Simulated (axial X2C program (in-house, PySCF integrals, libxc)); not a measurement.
**Run report: RfCl⁺, relativistic diatomic calculation**

RfCl⁺, single determinant with Ω = 0. Computed at this level: PBE0, two-component X2C with atomic mean-field Coulomb and Gaunt terms, Rf dyall-cv3z, Cl dyall-av3z (cores contracted) (axial X2C program (in-house, PySCF integrals, libxc)).

### The input
```
{"zs": [104, 17], "q": 1, "bas": ["dyall-cv3z", "dyall-av3z"], "levels": ["PBE0", "HF", "B3LYP"], "cc": true, "r0": 2.56, "thr": -1.0, "nmax": 90, "npts": 10, "nst": 2, "ntry": 6}
```

The line is the task of a batch: nuclear charges, charge, bases, the levels to run, a first guess of the distance and further settings. This report covers PBE0 with spin-orbit coupling. The log is that of the reference distance 2.266 Å, started from orbitals converged before.

The run was one of a batch that the task file lists, launched with:
```bash
python <driver script> task.json out
```

### Output
```
two-component X2C + atomic mean field  PBE0
basis functions 284  fitting functions 1271  grid points 5081
iter        total energy     max residual
   1     -39100.927092577     4.92e-05
   2     -39100.927092577     3.36e-07
converged
one-electron -53570.03762995  Coulomb 14750.49279187  exact exchange -158.56068066  xc functional -488.07672515  nuclear repulsion 412.87965971  atomic mean-field constant -47.62450840
```

### The points of the curve

| R (Å) | E (hartree) | dipole (D; origin at the first atom, positive when the second is positive) | highest filled (eV) | lowest empty (eV) |
| --- | --- | --- | --- | --- |
| 2.130 | −39100.918826 | −0.28 | −12.21 | −8.57 |
| 2.198 | −39100.925351 | −0.51 | −12.30 | −8.69 |
| 2.266 | −39100.927093 | −0.75 | −12.41 | −8.82 |
| 2.345 | −39100.924628 | −1.05 | −12.52 | −8.98 |
| 2.425 | −39100.918682 | −1.35 | −12.64 | −9.13 |

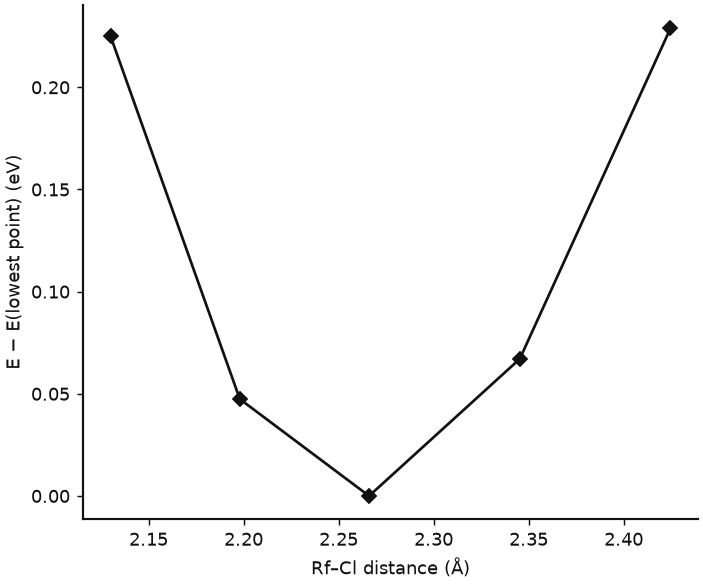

Energy at 5 bond lengths, for one set of occupations held fixed; the line joins the points. A polynomial of degree 3 through 5 points gives rₑ = 2.262 Å, ωₑ = 435.0 cm⁻¹ and Bₑ = 0.1066 cm⁻¹. The minimum lies 4.48 eV below Rf⁺ + Cl, each computed as one determinant at the same level.

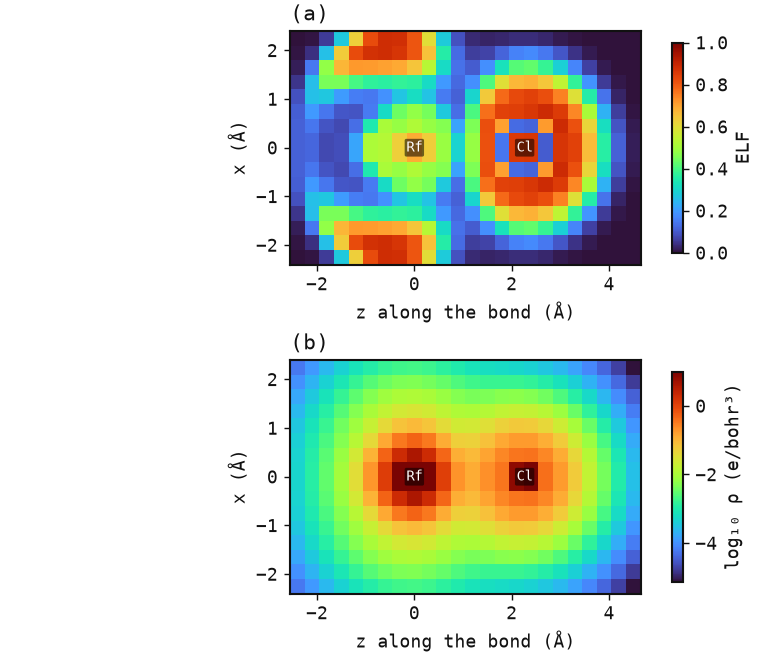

(a) electron localisation function; (b) electron density on a logarithmic scale, in a plane that holds the axis, at 2.27 Å, on points 0.3 Å apart (one half computed, the other mirrored); the structure near the nuclei is finer than these points.

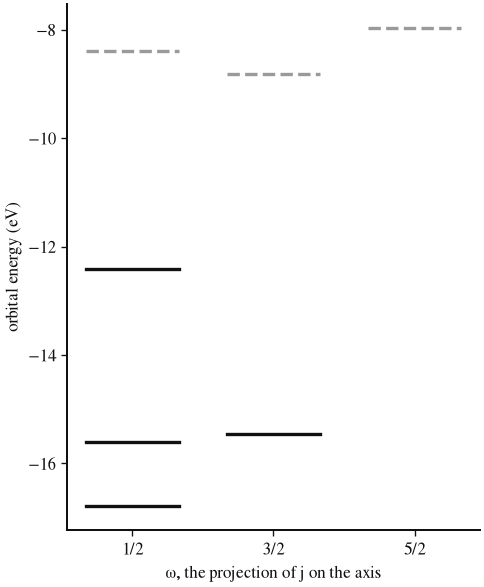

Orbital energies near the frontier at 2.27 Å, filled (solid) and empty (dashed); the Kramers partners at −ω are degenerate and not drawn. The highest filled spinor (1/2; 57 % Rf s, 22 % Rf d) lies at −12.41 eV, the lowest empty one (3/2; 96 % Rf d) at −8.82 eV.

### Results in brief

- outcome: converged
- bond length rₑ: 2.262 Å
- ωₑ: 435.0 cm⁻¹
- energy at the minimum: −39100.92710 hartree
- depth below the fragments: 4.48 eV
- hardware: 1 thread of Arm Neoverse V2, 24 GiB of memory available, shared host
- wall time: 15 s
- peak memory: 0.79 GiB

### Notes

To bear in mind: 5 of the 10 points asked for were kept.
